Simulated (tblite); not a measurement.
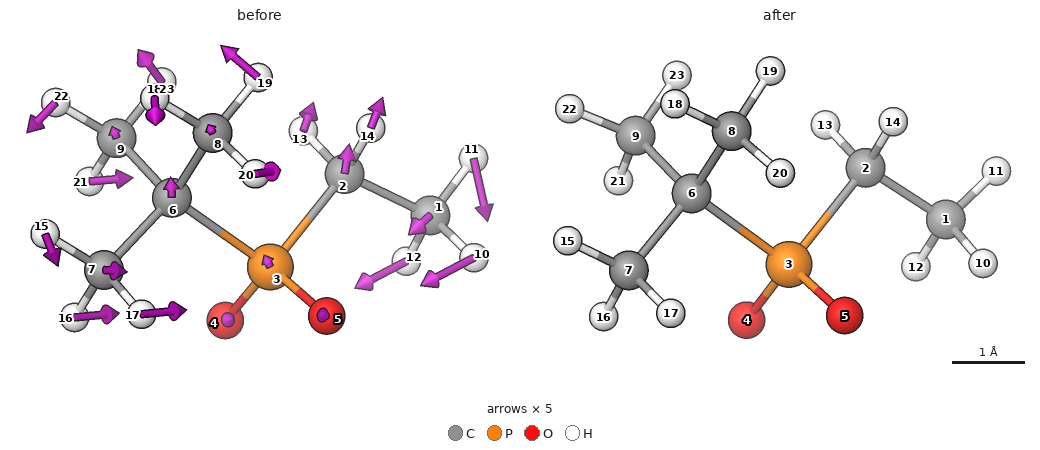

The structure of C₆H₁₄O₂P (charge −1) before (left) and after (right) a relaxation, at one scale. The purple arrows give the displacements, magnified 5 times.

Style: ball-and-stick. Shown at a tilt.

Level of theory: GFN2-xTB geometry optimisation, gas phase (tblite 0.8.0). 

What changed between the two?

Over 45 geometry steps the energy falls by 4.33 kcal/mol. The largest moves after the best rigid fit, 0.19 Å, are those of H10 and H12. By element the largest moves are H 0.19 Å, C 0.10 Å, O 0.05 Å, P 0.04 Å. Some distances before and after: C2–P3 1.824 → 1.883 Å, P3–O4 1.518 → 1.491 Å, P3–O5 1.514 → 1.491 Å, C1–C2 1.533 → 1.515 Å. Bond angles that change, for instance: C1–C2–P3 111.7° → 105.0°, P3–C6–C7 107.6° → 102.7°, O4–P3–O5 122.6° → 118.8°.
